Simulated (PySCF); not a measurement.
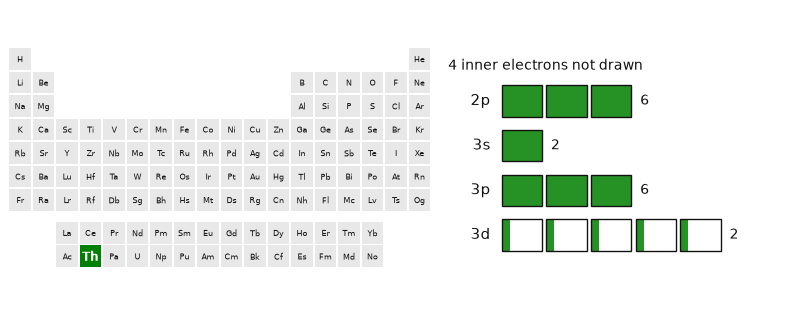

*Left, the place of thorium in the periodic table; right, the outer shells of the nominal configuration: a box for each of the 2l + 1 orbitals, shaded by the share of the shell that is filled, with the electron count at the right.*

Atomic calculation for Th⁷⁰⁺

System: Th⁷⁰⁺, configuration 1s2 2s2 2p6 3s2 3p6 3d2, multiplicity 3.
Method: unrestricted BP86, even-tempered 17s13p7d4f3g, spin-free X2C-1e, Gaussian nucleus (PySCF).

## The input
```python
from pyscf import gto, scf, dft, mp, cc
mol = gto.M(atom="Th 0 0 0", charge=70, spin=2, symmetry="D2h",
            basis=gto.etbs([(0, 17, 23, 2.5), (1, 13, 30, 2.5), (2, 7, 30, 2.5), (3, 4, 100, 2.7), (4, 3, 150, 2.7)]),
            nucmod="G")
mf = dft.UKS(mol, xc="B88,P86").sfx2c1e()
mf.irrep_nelec = {'Ag': (4, 3), 'B1g': (1, 0), 'B1u': (2, 2), 'B2u': (2, 2), 'B3u': (2, 2)}
mf.kernel()
```

The script is an equivalent of what the driver set up; the driver started from orbitals of its own, so the log can be shorter than this script's would be, and it computed the properties (radii, ⟨L²⟩, response) afterwards. It held the occupations shell by shell, which the script's counts by irreducible representation don't always enforce.

## Log (extracts)
```
damping factor = 0
level_shift factor = 0
DIIS = <class 'pyscf.scf.diis.CDIIS'>
diis_start_cycle = 1
diis_space = 10
diis_damp = 0
SCF conv_tol = 1e-09
SCF conv_tol_grad = None
number electrons alpha = 11  beta = 9
XC functionals = B88,P86
    A. D. Becke.,  Phys. Rev. A 38, 3098 (1988)
    J. P. Perdew.,  Phys. Rev. B 33, 8822 (1986)
cycle= 1 E= -20866.8622131729  delta_E= -0.0262  |g|= 0.0424  |ddm|= 0.0152
cycle= 2 E= -20866.8622149873  delta_E= -1.81e-06  |g|= 0.00221  |ddm|= 0.000341
cycle= 3 E= -20866.8622149973  delta_E= -1e-08  |g|= 9.37e-05  |ddm|= 2.11e-05
cycle= 4 E= -20866.8622149973  delta_E= -3.64e-12  |g|= 1.67e-07  |ddm|= 7.99e-07
converged SCF energy = -20866.8622149973  <S^2> = 2.0000133  2S+1 = 3.0000089
```

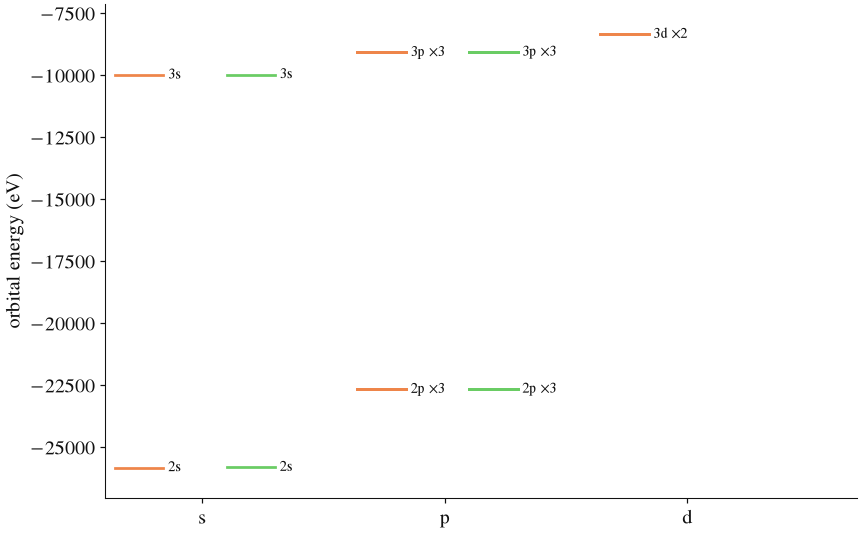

*Orbital energies of the mean field, from the top down to −25.83 keV, by angular momentum, α spin at the left of each column and β at the right; ×n counts the orbitals under one label.*

The highest filled orbital is 3d α at −8356 eV, the lowest empty one d α at −8346 eV.

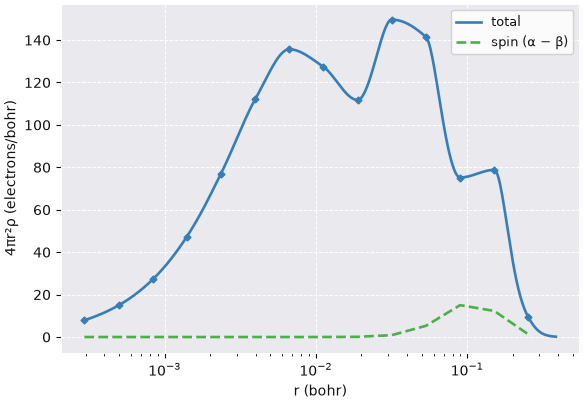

*Spherically averaged radial density 4πr²ρ of the mean field and its spin part; markers are the stored points, which are sparse, and the line is a monotone interpolation between them.*

The largest stored value is 150 electrons/bohr at r = 0.032 bohr. Root-mean-square radii of the shells: 1s 0.0158, 2p 0.0594, 2s 0.0635, 3d 0.141, 3s 0.155, 3p 0.157 bohr.

## Summary

```
      quantity                      value
       outcome                  converged
  total energy        −20866.8622 hartree
          ⟨S²⟩                      2.000
          ⟨L²⟩                      12.00
SCF iterations                          4
      hardware  1 CPU thread, shared host
      CPU time    1.7 s (integrals apart)
```

## Notes

Radii and densities are those of the two-component orbitals, without the picture-change correction, so the innermost s shells come out slightly too small (about 1 % for 1s near Z = 40, more for heavier atoms).
